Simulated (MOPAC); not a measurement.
# CH4BFOSi (SMILES O=CB[SiH2]F) at MNDO

What is the vertical ionisation energy of CH4BFOSi at MNDO? 

The calculation is run with MOPAC 23.2.5.

12 further runs of the same task are left out: 12 set aside as unsound or not needed.

### Step 1. The system as given

CH4BFOSi has 9 atoms, charge 0, and is taken as a singlet. As SMILES, `O=CB[SiH2]F`. Geometry: optimised at MNDO. This is one conformer, not always the lowest.

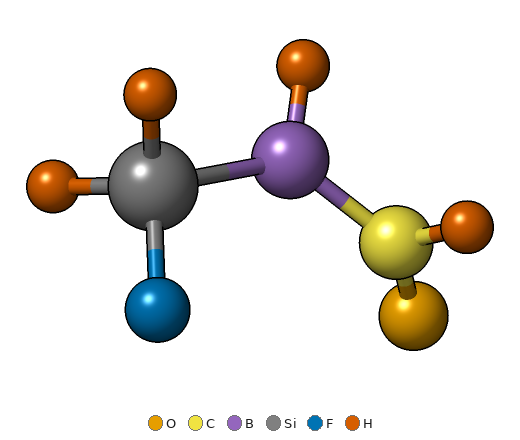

Viewed from a chosen angle; oxygen amber, carbon yellow, boron purple, silicon grey, fluorine blue, hydrogen orange.

### Step 2. Vibrational wavenumbers at MNDO

The input, job.mop:

```
force thermo(200,600,200) singlet mndo aux(precision=6) threads=1
frequencies of CH4BFOSi
O=CB[SiH2]F
O     -0.927053 +1     1.266801 +1     2.070950 +1
C     -0.157414 +1     1.212540 +1     1.121961 +1
B      0.543807 +1     0.044138 +1     0.421339 +1
Si    -0.006420 +1    -1.007697 +1    -1.098668 +1
F     -1.358797 +1    -0.497288 +1    -1.773678 +1
H      0.146053 +1     2.158993 +1     0.589952 +1
H      1.601772 +1    -0.135372 +1     0.871734 +1
H      0.987285 +1    -0.930557 +1    -2.052411 +1
H     -0.204616 +1    -2.295475 +1    -0.648870 +1
```

Run with:

```sh
$ mopac job.mop
```

job.out:

```text
MOPAC v23.2.5
MNDO CALCULATION RESULTS
[...]
           Empirical Formula: C H4 O B Si F  =     9 atoms
      MOLECULAR POINT GROUP   :   C1
[...]
 DIPOLE           X         Y         Z       TOTAL
 POINT-CHG.     2.918     1.708     0.025     3.381
 HYBRID        -0.020    -0.725    -0.611     0.948
 SUM            2.898     0.983    -0.586     3.116
          GRADIENT NORM =   0.42504
[...]
          ZERO POINT ENERGY      34.544 KCAL/MOL
[...]
 FREQUENCY            40.01         B 3 -- Si4         +25.0% (868.6%)      0.0%
[...]
 FREQUENCY           108.33         C 2 -- B 3         +32.6% (363.2%)      0.0%
[...]
 FREQUENCY          2348.82         Si4 -- H 8         +66.0% ( 82.1%)     99.3%
[...]
 FREQUENCY          2361.16         Si4 -- H 9         +66.7% ( 81.1%)     99.1%
[...]
 FREQUENCY          2941.90         B 3 -- H 7         +98.1% (100.0%)    100.0%
[...]
 FREQUENCY          3116.46         C 2 -- H 6         +98.4% ( 99.9%)    100.0%
[...]
   TEMP. (K)   PARTITION FUNCTION   H.O.F.    ENTHALPY  HEAT CAPACITY ENTROPY
                                   KCAL/MOL   CAL/MOLE    CAL/K/MOL  CAL/K/MOL
 298.00  VIB.     0.4407D+02                  2268.4738    14.7628    15.1355
         ROT.     0.1643D+06                   888.2803     2.9808    26.8457
         INT.     0.7240D+07                  3156.7541    17.7436    41.9812
         TRA.     0.8246D+27                  1480.4672     4.9680    39.3996
         TOT.                     -117.334    4637.2213    22.7116    81.3808
 200.00  VIB.     0.1231D+02                  1051.7656    10.0404    10.2472
         ROT.     0.9032D+05                   596.1613     2.9808    25.6571
[...]
           FORCE CONSTANT IN CARTESIAN COORDINATES (Millidynes/A)
    ATOM   CHEMICAL       X               Y               Z
   NUMBER   SYMBOL  FORCE CONSTANT  FORCE CONSTANT  FORCE CONSTANT
      1       O       18.468804        0.959672        0.361573
      2       C       20.087431        6.901903        2.918584
      3       B        4.831792        4.654592        6.297057
      4      Si        5.200068        5.433429        7.598868
      5       F        0.729420        1.406348        5.627442
      6       H        2.082436        4.245835        0.290380
      7       H        0.778276        0.678020        4.151143
      8       H        3.108386        0.333866        0.478134
      9       H        0.563179        2.940601        0.410382
[...]
 * JOB ENDED NORMALLY *
[...]
```

Run time: 0.14 s. Hardware: 1 thread of Arm Neoverse N1, shared host.

### Step 3. The doublet cation: a single-point energy at MNDO

The input, run.mop:

```
MNDO DOUBLET CHARGE=1 DISP 1SCF AUX(PRECISION=9) THREADS=1


O     -0.927053 +1     1.266801 +1     2.070950 +1
C     -0.157414 +1     1.212540 +1     1.121961 +1
B      0.543807 +1     0.044138 +1     0.421339 +1
Si    -0.006420 +1    -1.007697 +1    -1.098668 +1
F     -1.358797 +1    -0.497288 +1    -1.773678 +1
H      0.146053 +1     2.158993 +1     0.589952 +1
H      1.601772 +1    -0.135372 +1     0.871734 +1
H      0.987285 +1    -0.930557 +1    -2.052411 +1
H     -0.204616 +1    -2.295475 +1    -0.648870 +1
```

Run with:

```sh
$ mopac run.mop
```

run.out:

```text
MOPAC v23.2.5
MNDO CALCULATION RESULTS
[...]
           Empirical Formula: C H4 O B Si F  =     9 atoms
      MOLECULAR POINT GROUP   :   C1
[...]
     SCF FIELD WAS ACHIEVED
[...]
                              SUM =        104.36235 KCAL/MOL = FINAL HEAT OF FORMATION
          TOTAL ENERGY            =      -1135.74232 EV
          ELECTRONIC ENERGY       =      -2849.07346 EV
          CORE-CORE REPULSION     =       1713.33114 EV
          COSMO AREA              =        126.84 SQUARE ANGSTROMS
          COSMO VOLUME            =        115.83 CUBIC ANGSTROMS
          IONIZATION POTENTIAL    =         16.491984 EV
          ALPHA SOMO LUMO (EV)    =        -16.530 -6.928
          BETA  SOMO LUMO (EV)    =        -16.492 -8.824
          NO. OF ALPHA ELECTRONS  =         14
          NO. OF BETA  ELECTRONS  =         13
          MOLECULAR WEIGHT        =         89.9359         POINT GROUP:  C1
[...]
                             CARTESIAN COORDINATES
   1    O       -0.927053000     1.266801000     2.070950000
   2    C       -0.157414000     1.212540000     1.121961000
   3    B        0.543807000     0.044138000     0.421339000
   4   Si       -0.006420000    -1.007697000    -1.098668000
   5    F       -1.358797000    -0.497288000    -1.773678000
   6    H        0.146053000     2.158993000     0.589952000
   7    H        1.601772000    -0.135372000     0.871734000
   8    H        0.987285000    -0.930557000    -2.052411000
   9    H       -0.204616000    -2.295475000    -0.648870000
           Empirical Formula: C H4 O B Si F  =     9 atoms
      MOLECULAR POINT GROUP   :   C1
[...]
              NET ATOMIC CHARGES AND DIPOLE CONTRIBUTIONS
  ATOM NO.   TYPE          CHARGE      No. of ELECS.   s-Pop       p-Pop
    1          O           0.143834        5.8562     1.88698     3.96919
    2          C           0.200015        3.8000     1.29466     2.50533
    3          B          -0.156923        3.1569     1.45744     1.69948
    4         Si           1.671999        2.3280     0.97543     1.35257
    5          F          -0.493247        7.4932     1.86983     5.62341
    6          H           0.221093        0.7789     0.77891
    7          H          -0.007791        1.0078     1.00779
    8          H          -0.289740        1.2897     1.28974
    9          H          -0.289240        1.2892     1.28924
 DIPOLE           X         Y         Z       TOTAL
 POINT-CHG.     2.803     2.069     2.703     4.410
 HYBRID         0.228     1.222     0.916     1.544
 SUM            3.031     3.291     3.619     5.754
[...]
                    (S**2)  =    0.764587
[...]
 * JOB ENDED NORMALLY *
[...]
```

Run time: 0.04 s. Hardware: 1 thread of Arm Neoverse N1, shared host.

### Step 4. Results

At MNDO:

```
                                          quantity            value
                    run 2, MNDO: heat of formation  -117.3 kcal/mol
           run 2, MNDO: lowest harmonic wavenumber          40 cm⁻¹
          run 2, MNDO: highest harmonic wavenumber        3116 cm⁻¹
                    run 2, MNDO: zero-point energy     144.5 kJ/mol
                      doublet cation: total energy     -41.73776 Eh
        doublet cation: HOMO energy (over α and β)        -16.49 eV
        doublet cation: LUMO energy (over α and β)         -8.82 eV
                 doublet cation: heat of formation   104.4 kcal/mol
                              doublet cation: ⟨S²⟩            0.765
vertical ionisation energy (to the doublet cation)         9.614 eV
```

What this shows: Removing an electron at fixed nuclei costs 9.61 eV (928 kJ/mol). All 21 modes (run 2, MNDO) are real, so the shape is a minimum at this level.
